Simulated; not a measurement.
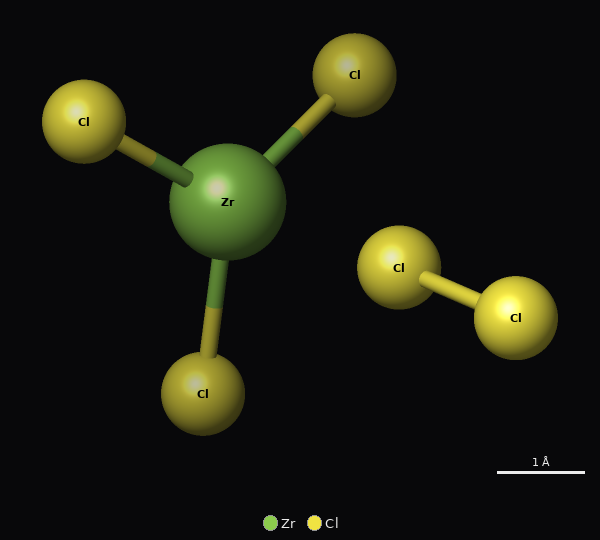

Fig. 1: The input geometry (ball-and-stick view, seen at a tilt). Sticks mark near contacts. Bond lengths as drawn: Cl–Cl 2.10 Å and Cl–Zr 2.37 Å.

**Molecular dynamics, with input and output: ZrCl₅ (part 1 of 5)**

ZrCl₅, multiplicity 2, computed with UHF/def2-SVP.

It belongs to a series of runs on one base structure; here: dynamics from the highest image of the converged band.

Input
```yaml
crystal:
  periodic: [false, false, false]
  atoms:
    - { symbol: Zr, position_ang: [-0.000868, 0.0, -0.358951] }
    - { symbol: Cl, position_ang: [-0.028929, 0.0, 2.720222] }
    - { symbol: Cl, position_ang: [2.360082, 3.0e-06, -0.562411] }
    - { symbol: Cl, position_ang: [-1.175141, 2.040249, -0.630415] }
    - { symbol: Cl, position_ang: [-1.175145, -2.040251, -0.630413] }
    - { symbol: Cl, position_ang: [0.0226, -1.0e-06, 4.824366] }
magnetization:
  spin_polarized: true
  initial_magnetization: 1
basis:
  gaussian: { orbitals: def2-SVP }
hamiltonian:
  xc: hf
md:
  timestep: 0.5
  n_steps: 200
  ensemble: nve
  temperature: 100.0
  initial_velocities: maxwell_boltzmann
  seed: 11503
```

Launched with:
```bash
dft run input.yaml --threads 4 --pin off --max-ram 5120MiB --backend cpu --events-out ev --progress --plain --runs-dir out
```

Output
```
Engine: dft, x86_64-unknown-linux-gnu
Functional definition: HF
  exchange = exact_x
  correlation = 0
1199 factors; integrals over basis functions are off by at most 1.2e-4 eV
mean field evaluation 1: about -63764.0026 eV, gradient 2.5e1 eV
mean field evaluation 2: about -63764.0097 eV, gradient 2.5e1 eV
mean field evaluation 4: about -63769.1653 eV, gradient 3.1e0 eV
mean field evaluation 8: about -63769.7649 eV, gradient 5.3e-1 eV
mean field evaluation 16: about -63767.0604 eV, gradient 8.5e0 eV
mean field evaluation 32: about -63769.1831 eV, gradient 4.5e0 eV
mean field evaluation 64: about -63768.8582 eV, gradient 4.4e-1 eV
mean field evaluation 96: about -63765.8562 eV, gradient 1.0e1 eV
mean field evaluation 128: about -63769.5412 eV, gradient 1.8e0 eV
mean field -63769.78301157 eV, -2343.4963009640 hartree, gradient 3.0e-5 eV, S^2 0.823364; 3 other end points of the search recorded, 0 dependent functions left out
the calculation of the forces begins
reference -63769.78301157 eV, -2343.4963009640 hartree; 49, 48 occupied and 72, 73 virtual orbitals, 1199 factors
md step     0: t =     0.00 fs  T =   100.0 K  F+E_penalty+E_count = -63769.78301157 eV  E_kin = 0.051704 eV  conserved = -63769.73130758 eV  (222 SCF iters)
these checks for a lower state are left out or cut short: starts, cluster_reference, orbital_swaps, neighbouring_geometries, increment
1199 factors; integrals over basis functions are off by at most 1.2e-4 eV
mean field -63769.78297718 eV, -2343.4962997000 hartree, gradient 1.4e-5 eV, S^2 0.823050; 0 other end points of the search recorded, 0 dependent functions left out
the calculation of the forces begins
reference -63769.78297718 eV, -2343.4962997000 hartree; 49, 48 occupied and 72, 73 virtual orbitals, 1199 factors
md step     1: t =     0.50 fs  T =    99.9 K  F+E_penalty+E_count = -63769.78297718 eV  E_kin = 0.051670 eV  conserved = -63769.73130760 eV  (49 SCF iters)
[... from here on the SCF iterations and repeated set-up lines of each step are left out, up to the last step ...]
md step     2: t =     1.00 fs  T =    99.7 K  F+E_penalty+E_count = -63769.78287930 eV  E_kin = 0.051572 eV  conserved = -63769.73130760 eV  (49 SCF iters)
md step     3: t =     1.50 fs  T =    99.4 K  F+E_penalty+E_count = -63769.78271808 eV  E_kin = 0.051410 eV  conserved = -63769.73130758 eV  (48 SCF iters)
md step     4: t =     2.00 fs  T =    99.0 K  F+E_penalty+E_count = -63769.78249397 eV  E_kin = 0.051186 eV  conserved = -63769.73130754 eV  (49 SCF iters)
md step     5: t =     2.50 fs  T =    98.4 K  F+E_penalty+E_count = -63769.78220780 eV  E_kin = 0.050900 eV  conserved = -63769.73130747 eV  (50 SCF iters)
md step     6: t =     3.00 fs  T =    97.8 K  F+E_penalty+E_count = -63769.78186072 eV  E_kin = 0.050553 eV  conserved = -63769.73130739 eV  (49 SCF iters)
md step     7: t =     3.50 fs  T =    97.0 K  F+E_penalty+E_count = -63769.78145424 eV  E_kin = 0.050147 eV  conserved = -63769.73130728 eV  (49 SCF iters)
md step     8: t =     4.00 fs  T =    96.1 K  F+E_penalty+E_count = -63769.78099021 eV  E_kin = 0.049683 eV  conserved = -63769.73130715 eV  (50 SCF iters)
md step     9: t =     4.50 fs  T =    95.1 K  F+E_penalty+E_count = -63769.78047077 eV  E_kin = 0.049164 eV  conserved = -63769.73130697 eV  (50 SCF iters)
md step    10: t =     5.00 fs  T =    94.0 K  F+E_penalty+E_count = -63769.77989850 eV  E_kin = 0.048592 eV  conserved = -63769.73130680 eV  (50 SCF iters)
md step    11: t =     5.50 fs  T =    92.8 K  F+E_penalty+E_count = -63769.77927618 eV  E_kin = 0.047970 eV  conserved = -63769.73130661 eV  (50 SCF iters)
md step    12: t =     6.00 fs  T =    91.5 K  F+E_penalty+E_count = -63769.77860695 eV  E_kin = 0.047301 eV  conserved = -63769.73130642 eV  (35 SCF iters)
md step    13: t =     6.50 fs  T =    90.1 K  F+E_penalty+E_count = -63769.77789425 eV  E_kin = 0.046588 eV  conserved = -63769.73130623 eV  (35 SCF iters)
md step    14: t =     7.00 fs  T =    88.7 K  F+E_penalty+E_count = -63769.77714176 eV  E_kin = 0.045836 eV  conserved = -63769.73130602 eV  (34 SCF iters)
md step    15: t =     7.50 fs  T =    87.1 K  F+E_penalty+E_count = -63769.77635345 eV  E_kin = 0.045048 eV  conserved = -63769.73130580 eV  (34 SCF iters)
md step    16: t =     8.00 fs  T =    85.5 K  F+E_penalty+E_count = -63769.77553375 eV  E_kin = 0.044228 eV  conserved = -63769.73130578 eV  (34 SCF iters)
md step    17: t =     8.50 fs  T =    83.9 K  F+E_penalty+E_count = -63769.77468666 eV  E_kin = 0.043381 eV  conserved = -63769.73130552 eV  (36 SCF iters)
md step    18: t =     9.00 fs  T =    82.2 K  F+E_penalty+E_count = -63769.77381701 eV  E_kin = 0.042512 eV  conserved = -63769.73130526 eV  (36 SCF iters)
md step    19: t =     9.50 fs  T =    80.5 K  F+E_penalty+E_count = -63769.77292959 eV  E_kin = 0.041625 eV  conserved = -63769.73130499 eV  (36 SCF iters)
md step    20: t =    10.00 fs  T =    78.8 K  F+E_penalty+E_count = -63769.77202947 eV  E_kin = 0.040725 eV  conserved = -63769.73130482 eV  (36 SCF iters)
md step    21: t =    10.50 fs  T =    77.0 K  F+E_penalty+E_count = -63769.77112148 eV  E_kin = 0.039817 eV  conserved = -63769.73130453 eV  (36 SCF iters)
md step    22: t =    11.00 fs  T =    75.2 K  F+E_penalty+E_count = -63769.77021097 eV  E_kin = 0.038907 eV  conserved = -63769.73130432 eV  (36 SCF iters)
md step    23: t =    11.50 fs  T =    73.5 K  F+E_penalty+E_count = -63769.76930321 eV  E_kin = 0.037999 eV  conserved = -63769.73130425 eV  (34 SCF iters)
md step    24: t =    12.00 fs  T =    71.8 K  F+E_penalty+E_count = -63769.76840311 eV  E_kin = 0.037099 eV  conserved = -63769.73130397 eV  (34 SCF iters)
md step    25: t =    12.50 fs  T =    70.0 K  F+E_penalty+E_count = -63769.76751613 eV  E_kin = 0.036212 eV  conserved = -63769.73130370 eV  (34 SCF iters)
md step    26: t =    13.00 fs  T =    68.4 K  F+E_penalty+E_count = -63769.76664749 eV  E_kin = 0.035344 eV  conserved = -63769.73130342 eV  (34 SCF iters)
md step    27: t =    13.50 fs  T =    66.7 K  F+E_penalty+E_count = -63769.76580236 eV  E_kin = 0.034499 eV  conserved = -63769.73130315 eV  (34 SCF iters)
md step    28: t =    14.00 fs  T =    65.1 K  F+E_penalty+E_count = -63769.76498571 eV  E_kin = 0.033683 eV  conserved = -63769.73130277 eV  (34 SCF iters)
md step    29: t =    14.50 fs  T =    63.6 K  F+E_penalty+E_count = -63769.76420270 eV  E_kin = 0.032900 eV  conserved = -63769.73130252 eV  (34 SCF iters)
md step    30: t =    15.00 fs  T =    62.2 K  F+E_penalty+E_count = -63769.76345815 eV  E_kin = 0.032156 eV  conserved = -63769.73130239 eV  (34 SCF iters)
md step    31: t =    15.50 fs  T =    60.8 K  F+E_penalty+E_count = -63769.76275644 eV  E_kin = 0.031454 eV  conserved = -63769.73130215 eV  (34 SCF iters)
md step    32: t =    16.00 fs  T =    59.6 K  F+E_penalty+E_count = -63769.76210211 eV  E_kin = 0.030800 eV  conserved = -63769.73130192 eV  (34 SCF iters)
md step    33: t =    16.50 fs  T =    58.4 K  F+E_penalty+E_count = -63769.76149934 eV  E_kin = 0.030198 eV  conserved = -63769.73130171 eV  (34 SCF iters)
md step    34: t =    17.00 fs  T =    57.3 K  F+E_penalty+E_count = -63769.76095204 eV  E_kin = 0.029651 eV  conserved = -63769.73130152 eV  (34 SCF iters)
md step    35: t =    17.50 fs  T =    56.4 K  F+E_penalty+E_count = -63769.76046386 eV  E_kin = 0.029163 eV  conserved = -63769.73130135 eV  (34 SCF iters)
md step    36: t =    18.00 fs  T =    55.6 K  F+E_penalty+E_count = -63769.76003812 eV  E_kin = 0.028737 eV  conserved = -63769.73130120 eV  (34 SCF iters)
md step    37: t =    18.50 fs  T =    54.9 K  F+E_penalty+E_count = -63769.75967785 eV  E_kin = 0.028377 eV  conserved = -63769.73130106 eV  (34 SCF iters)
md step    38: t =    19.00 fs  T =    54.3 K  F+E_penalty+E_count = -63769.75938570 eV  E_kin = 0.028085 eV  conserved = -63769.73130095 eV  (34 SCF iters)
md step    39: t =    19.50 fs  T =    53.9 K  F+E_penalty+E_count = -63769.75916399 eV  E_kin = 0.027863 eV  conserved = -63769.73130087 eV  (34 SCF iters)
md step    40: t =    20.00 fs  T =    53.6 K  F+E_penalty+E_count = -63769.75901467 eV  E_kin = 0.027714 eV  conserved = -63769.73130080 eV  (34 SCF iters)
md step    41: t =    20.50 fs  T =    53.5 K  F+E_penalty+E_count = -63769.75893930 eV  E_kin = 0.027639 eV  conserved = -63769.73130076 eV  (34 SCF iters)
md step    42: t =    21.00 fs  T =    53.5 K  F+E_penalty+E_count = -63769.75893906 eV  E_kin = 0.027638 eV  conserved = -63769.73130075 eV  (34 SCF iters)
md step    43: t =    21.50 fs  T =    53.6 K  F+E_penalty+E_count = -63769.75901477 eV  E_kin = 0.027714 eV  conserved = -63769.73130076 eV  (34 SCF iters)
md step    44: t =    22.00 fs  T =    53.9 K  F+E_penalty+E_count = -63769.75916681 eV  E_kin = 0.027866 eV  conserved = -63769.73130081 eV  (34 SCF iters)
md step    45: t =    22.50 fs  T =    54.3 K  F+E_penalty+E_count = -63769.75939520 eV  E_kin = 0.028094 eV  conserved = -63769.73130087 eV  (34 SCF iters)
md step    46: t =    23.00 fs  T =    54.9 K  F+E_penalty+E_count = -63769.75969956 eV  E_kin = 0.028399 eV  conserved = -63769.73130095 eV  (34 SCF iters)
md step    47: t =    23.50 fs  T =    55.7 K  F+E_penalty+E_count = -63769.76007918 eV  E_kin = 0.028778 eV  conserved = -63769.73130107 eV  (34 SCF iters)
md step    48: t =    24.00 fs  T =    56.5 K  F+E_penalty+E_count = -63769.76053292 eV  E_kin = 0.029232 eV  conserved = -63769.73130122 eV  (35 SCF iters)
md step    49: t =    24.50 fs  T =    57.6 K  F+E_penalty+E_count = -63769.76105931 eV  E_kin = 0.029758 eV  conserved = -63769.73130138 eV  (36 SCF iters)
md step    50: t =    25.00 fs  T =    58.7 K  F+E_penalty+E_count = -63769.76165651 eV  E_kin = 0.030355 eV  conserved = -63769.73130157 eV  (35 SCF iters)
md step    51: t =    25.50 fs  T =    60.0 K  F+E_penalty+E_count = -63769.76232238 eV  E_kin = 0.031021 eV  conserved = -63769.73130179 eV  (36 SCF iters)
md step    52: t =    26.00 fs  T =    61.4 K  F+E_penalty+E_count = -63769.76305446 eV  E_kin = 0.031752 eV  conserved = -63769.73130203 eV  (37 SCF iters)
md step    53: t =    26.50 fs  T =    63.0 K  F+E_penalty+E_count = -63769.76384997 eV  E_kin = 0.032548 eV  conserved = -63769.73130230 eV  (36 SCF iters)
md step    54: t =    27.00 fs  T =    64.6 K  F+E_penalty+E_count = -63769.76470589 eV  E_kin = 0.033403 eV  conserved = -63769.73130258 eV  (35 SCF iters)
md step    55: t =    27.50 fs  T =    66.4 K  F+E_penalty+E_count = -63769.76561893 eV  E_kin = 0.034316 eV  conserved = -63769.73130285 eV  (38 SCF iters)
md step    56: t =    28.00 fs  T =    68.2 K  F+E_penalty+E_count = -63769.76658569 eV  E_kin = 0.035282 eV  conserved = -63769.73130320 eV  (39 SCF iters)
md step    57: t =    28.50 fs  T =    70.2 K  F+E_penalty+E_count = -63769.76760221 eV  E_kin = 0.036299 eV  conserved = -63769.73130345 eV  (40 SCF iters)
md step    58: t =    29.00 fs  T =    72.3 K  F+E_penalty+E_count = -63769.76866481 eV  E_kin = 0.037361 eV  conserved = -63769.73130382 eV  (39 SCF iters)
md step    59: t =    29.50 fs  T =    74.4 K  F+E_penalty+E_count = -63769.76976909 eV  E_kin = 0.038465 eV  conserved = -63769.73130397 eV  (38 SCF iters)
md step    60: t =    30.00 fs  T =    76.6 K  F+E_penalty+E_count = -63769.77091119 eV  E_kin = 0.039607 eV  conserved = -63769.73130425 eV  (39 SCF iters)
md step    61: t =    30.50 fs  T =    78.9 K  F+E_penalty+E_count = -63769.77208666 eV  E_kin = 0.040782 eV  conserved = -63769.73130452 eV  (39 SCF iters)
md step    62: t =    31.00 fs  T =    81.2 K  F+E_penalty+E_count = -63769.77329112 eV  E_kin = 0.041986 eV  conserved = -63769.73130481 eV  (41 SCF iters)
md step    63: t =    31.50 fs  T =    83.6 K  F+E_penalty+E_count = -63769.77451997 eV  E_kin = 0.043215 eV  conserved = -63769.73130499 eV  (39 SCF iters)
md step    64: t =    32.00 fs  T =    86.0 K  F+E_penalty+E_count = -63769.77576892 eV  E_kin = 0.044464 eV  conserved = -63769.73130528 eV  (40 SCF iters)
md step    65: t =    32.50 fs  T =    88.4 K  F+E_penalty+E_count = -63769.77703322 eV  E_kin = 0.045728 eV  conserved = -63769.73130548 eV  (40 SCF iters)
md step    66: t =    33.00 fs  T =    90.9 K  F+E_penalty+E_count = -63769.77830829 eV  E_kin = 0.047003 eV  conserved = -63769.73130554 eV  (41 SCF iters)
md step    67: t =    33.50 fs  T =    93.4 K  F+E_penalty+E_count = -63769.77958976 eV  E_kin = 0.048284 eV  conserved = -63769.73130562 eV  (40 SCF iters)
md step    68: t =    34.00 fs  T =    95.9 K  F+E_penalty+E_count = -63769.78087331 eV  E_kin = 0.049567 eV  conserved = -63769.73130591 eV  (41 SCF iters)
md step    69: t =    34.50 fs  T =    98.3 K  F+E_penalty+E_count = -63769.78215427 eV  E_kin = 0.050848 eV  conserved = -63769.73130620 eV  (41 SCF iters)
md step    70: t =    35.00 fs  T =   100.8 K  F+E_penalty+E_count = -63769.78342828 eV  E_kin = 0.052122 eV  conserved = -63769.73130648 eV  (40 SCF iters)
md step    71: t =    35.50 fs  T =   103.2 K  F+E_penalty+E_count = -63769.78469100 eV  E_kin = 0.053384 eV  conserved = -63769.73130676 eV  (50 SCF iters)
md step    72: t =    36.00 fs  T =   105.7 K  F+E_penalty+E_count = -63769.78593823 eV  E_kin = 0.054631 eV  conserved = -63769.73130703 eV  (50 SCF iters)
md step    73: t =    36.50 fs  T =   108.0 K  F+E_penalty+E_count = -63769.78716583 eV  E_kin = 0.055859 eV  conserved = -63769.73130730 eV  (50 SCF iters)
md step    74: t =    37.00 fs  T =   110.4 K  F+E_penalty+E_count = -63769.78836981 eV  E_kin = 0.057062 eV  conserved = -63769.73130756 eV  (50 SCF iters)
md step    75: t =    37.50 fs  T =   112.6 K  F+E_penalty+E_count = -63769.78954612 eV  E_kin = 0.058238 eV  conserved = -63769.73130765 eV  (50 SCF iters)
md step    76: t =    38.00 fs  T =   114.9 K  F+E_penalty+E_count = -63769.79069132 eV  E_kin = 0.059383 eV  conserved = -63769.73130789 eV  (50 SCF iters)
md step    77: t =    38.50 fs  T =   117.0 K  F+E_penalty+E_count = -63769.79180163 eV  E_kin = 0.060494 eV  conserved = -63769.73130812 eV  (50 SCF iters)
md step    78: t =    39.00 fs  T =   119.1 K  F+E_penalty+E_count = -63769.79287360 eV  E_kin = 0.061565 eV  conserved = -63769.73130835 eV  (51 SCF iters)
md step    79: t =    39.50 fs  T =   121.1 K  F+E_penalty+E_count = -63769.79390390 eV  E_kin = 0.062595 eV  conserved = -63769.73130857 eV  (50 SCF iters)
md step    80: t =    40.00 fs  T =   123.0 K  F+E_penalty+E_count = -63769.79488938 eV  E_kin = 0.063581 eV  conserved = -63769.73130877 eV  (50 SCF iters)
md step    81: t =    40.50 fs  T =   124.8 K  F+E_penalty+E_count = -63769.79582708 eV  E_kin = 0.064518 eV  conserved = -63769.73130897 eV  (50 SCF iters)
md step    82: t =    41.00 fs  T =   126.5 K  F+E_penalty+E_count = -63769.79671419 eV  E_kin = 0.065405 eV  conserved = -63769.73130916 eV  (50 SCF iters)
md step    83: t =    41.50 fs  T =   128.1 K  F+E_penalty+E_count = -63769.79754810 eV  E_kin = 0.066239 eV  conserved = -63769.73130933 eV  (50 SCF iters)
md step    84: t =    42.00 fs  T =   129.6 K  F+E_penalty+E_count = -63769.79832639 eV  E_kin = 0.067017 eV  conserved = -63769.73130950 eV  (50 SCF iters)
md step    85: t =    42.50 fs  T =   131.0 K  F+E_penalty+E_count = -63769.79904688 eV  E_kin = 0.067737 eV  conserved = -63769.73130965 eV  (50 SCF iters)
md step    86: t =    43.00 fs  T =   132.3 K  F+E_penalty+E_count = -63769.79970758 eV  E_kin = 0.068398 eV  conserved = -63769.73130978 eV  (50 SCF iters)
md step    87: t =    43.50 fs  T =   133.4 K  F+E_penalty+E_count = -63769.80030673 eV  E_kin = 0.068997 eV  conserved = -63769.73130990 eV  (50 SCF iters)
md step    88: t =    44.00 fs  T =   134.5 K  F+E_penalty+E_count = -63769.80084283 eV  E_kin = 0.069533 eV  conserved = -63769.73131001 eV  (50 SCF iters)
md step    89: t =    44.50 fs  T =   135.4 K  F+E_penalty+E_count = -63769.80131461 eV  E_kin = 0.070005 eV  conserved = -63769.73131009 eV  (50 SCF iters)
md step    90: t =    45.00 fs  T =   136.2 K  F+E_penalty+E_count = -63769.80172111 eV  E_kin = 0.070411 eV  conserved = -63769.73131017 eV  (51 SCF iters)
md step    91: t =    45.50 fs  T =   136.8 K  F+E_penalty+E_count = -63769.80206162 eV  E_kin = 0.070751 eV  conserved = -63769.73131022 eV  (51 SCF iters)
md step    92: t =    46.00 fs  T =   137.4 K  F+E_penalty+E_count = -63769.80233573 eV  E_kin = 0.071025 eV  conserved = -63769.73131025 eV  (51 SCF iters)
md step    93: t =    46.50 fs  T =   137.8 K  F+E_penalty+E_count = -63769.80254335 eV  E_kin = 0.071233 eV  conserved = -63769.73131027 eV  (50 SCF iters)
md step    94: t =    47.00 fs  T =   138.0 K  F+E_penalty+E_count = -63769.80268473 eV  E_kin = 0.071374 eV  conserved = -63769.73131026 eV  (50 SCF iters)
md step    95: t =    47.50 fs  T =   138.2 K  F+E_penalty+E_count = -63769.80276043 eV  E_kin = 0.071450 eV  conserved = -63769.73131023 eV  (50 SCF iters)
md step    96: t =    48.00 fs  T =   138.2 K  F+E_penalty+E_count = -63769.80277139 eV  E_kin = 0.071461 eV  conserved = -63769.73131018 eV  (50 SCF iters)
md step    97: t =    48.50 fs  T =   138.1 K  F+E_penalty+E_count = -63769.80271888 eV  E_kin = 0.071409 eV  conserved = -63769.73131010 eV  (50 SCF iters)
md step    98: t =    49.00 fs  T =   137.9 K  F+E_penalty+E_count = -63769.80260459 eV  E_kin = 0.071295 eV  conserved = -63769.73131000 eV  (50 SCF iters)
md step    99: t =    49.50 fs  T =   137.6 K  F+E_penalty+E_count = -63769.80243060 eV  E_kin = 0.071121 eV  conserved = -63769.73130992 eV  (50 SCF iters)
md step   100: t =    50.00 fs  T =   137.1 K  F+E_penalty+E_count = -63769.80219925 eV  E_kin = 0.070889 eV  conserved = -63769.73130977 eV  (50 SCF iters)
md step   101: t =    50.50 fs  T =   136.6 K  F+E_penalty+E_count = -63769.80191342 eV  E_kin = 0.070604 eV  conserved = -63769.73130960 eV  (226 SCF iters)
md step   102: t =    51.00 fs  T =   135.9 K  F+E_penalty+E_count = -63769.80157634 eV  E_kin = 0.070267 eV  conserved = -63769.73130939 eV  (42 SCF iters)
md step   103: t =    51.50 fs  T =   135.2 K  F+E_penalty+E_count = -63769.80119163 eV  E_kin = 0.069882 eV  conserved = -63769.73130917 eV  (42 SCF iters)
md step   104: t =    52.00 fs  T =   134.3 K  F+E_penalty+E_count = -63769.80076329 eV  E_kin = 0.069454 eV  conserved = -63769.73130892 eV  (42 SCF iters)
md step   105: t =    52.50 fs  T =   133.4 K  F+E_penalty+E_count = -63769.80029569 eV  E_kin = 0.068987 eV  conserved = -63769.73130864 eV  (42 SCF iters)
md step   106: t =    53.00 fs  T =   132.5 K  F+E_penalty+E_count = -63769.79979357 eV  E_kin = 0.068485 eV  conserved = -63769.73130832 eV  (39 SCF iters)
md step   107: t =    53.50 fs  T =   131.4 K  F+E_penalty+E_count = -63769.79926204 eV  E_kin = 0.067954 eV  conserved = -63769.73130800 eV  (40 SCF iters)
md step   108: t =    54.00 fs  T =   130.4 K  F+E_penalty+E_count = -63769.79870651 eV  E_kin = 0.067399 eV  conserved = -63769.73130766 eV  (41 SCF iters)
md step   109: t =    54.50 fs  T =   129.2 K  F+E_penalty+E_count = -63769.79813268 eV  E_kin = 0.066825 eV  conserved = -63769.73130729 eV  (41 SCF iters)
md step   110: t =    55.00 fs  T =   128.1 K  F+E_penalty+E_count = -63769.79754654 eV  E_kin = 0.066240 eV  conserved = -63769.73130691 eV  (39 SCF iters)
md step   111: t =    55.50 fs  T =   127.0 K  F+E_penalty+E_count = -63769.79695428 eV  E_kin = 0.065648 eV  conserved = -63769.73130651 eV  (41 SCF iters)
md step   112: t =    56.00 fs  T =   125.8 K  F+E_penalty+E_count = -63769.79636232 eV  E_kin = 0.065056 eV  conserved = -63769.73130610 eV  (41 SCF iters)
```

Run time: the run behind this (6 atoms in its input) took 4.9 min on 4 threads of Intel Xeon 6975P-C (Granite Rapids), with a peak memory of 0.53 GiB. The host was shared, and the program was a development build.
